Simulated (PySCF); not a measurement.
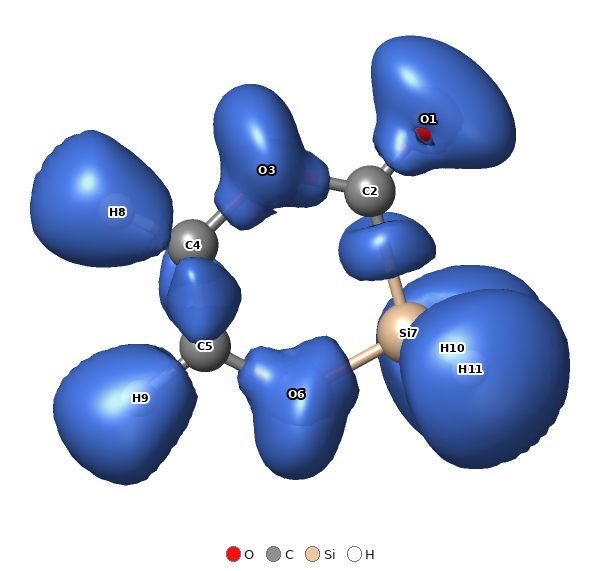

Figure. C3H4O3Si (SMILES O=C1OC=CO[SiH2]1). Isosurface of the ELF at 0.75 (blue), seen across its widest extent. Core shells and regions of very low density are left out.

Geometry: GFN2-xTB.

These are results of PySCF 2.14.0, CAM-B3LYP/def2-SVPD, SCF density, gas phase, not measurements.

Input file:

```
{"job": {"kind": "uv", "xc": "CAM-B3LYP", "basis": "def2-SVPD", "nstates": 8, "ntriplets": 3}, "charge": 0, "multiplicity": 1}
O     -1.512724     2.202836    -0.045934
C     -0.791507     1.238708    -0.022321
O      0.548005     1.460800     0.083898
C      1.471080     0.455001     0.121172
C      1.249372    -0.853213     0.062899
O      0.030376    -1.429895    -0.046529
Si    -1.376289    -0.585423    -0.122679
H      2.469609     0.852944     0.208387
H      2.061953    -1.561958     0.101251
H     -2.162841    -0.927088     1.053882
H     -1.981608    -0.850041    -1.419990
```

Command:

```sh
OMP_NUM_THREADS=1 python probes_run.py task.json out
```

**What do the ELF domains correspond to?**

The ELF exceeds this value in one region between bonded C–C atoms (shared pairs), one region between bonded C–Si atoms (shared pairs), four regions around hydrogen nuclei and three regions on O in which the atom's valence shell and bonds are merged.

Values along some short contacts:
C–O (1.20 Å): the ELF peaks at about 0.85 between the atoms: a short, multiple covalent bond. C–C (1.33 Å): the ELF peaks at about 0.95 between the atoms; a multiple bond.

Run time: the TDDFT CAM-B3LYP/def2-SVPD run behind this (11 atoms in its input) took 60 s (wall time) on one thread of Arm Neoverse N1, with a peak memory of 0.77 GiB. The host was shared with other jobs, which can slow a run.
